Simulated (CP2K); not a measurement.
# Fluoroethane: F 1s absorption

Fluoroethane (C₂H₅F) as a free molecule: its F 1s excitations, computed by linear-response time-dependent DFT in CP2K (PBE with 45 % exact exchange, aug-cc-pVDZ basis) at a relaxed geometry; the core level is corrected by the GW2X method. Each line is drawn as a Gaussian of 0.5 eV full width. The dashed line marks the ionisation threshold.

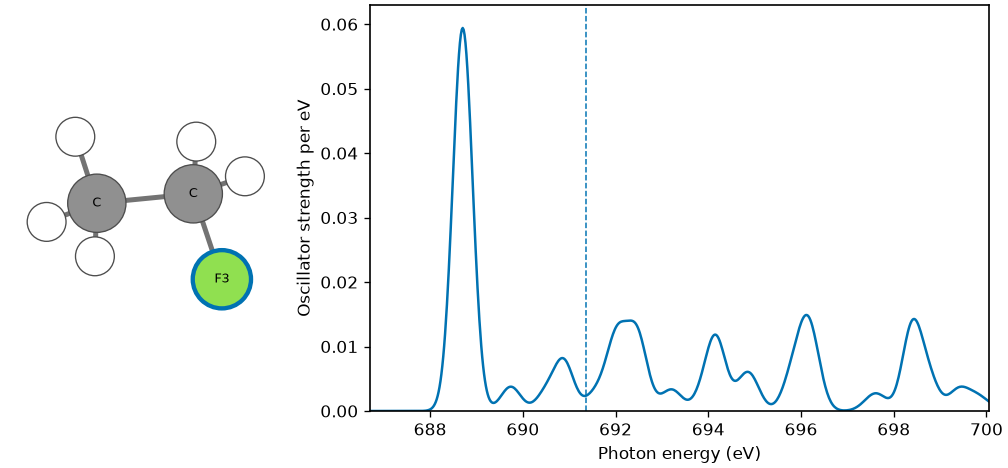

The first maximum lies at 688.7 eV, 2.7 eV below the threshold at 691.4 eV. Measured lines are widened by vibrations, which aren't included, and lines and thresholds may lie up to about 3 eV away. Lines above the threshold stand for a continuum and depend on the basis set.

Run time: 11 s on 2 threads of Arm Neoverse V1, shared host (CP2K, core-level spectrum, PBEh(45%), all-electron, C2H5F, 8 atoms, basis aug-cc-pVDZ).
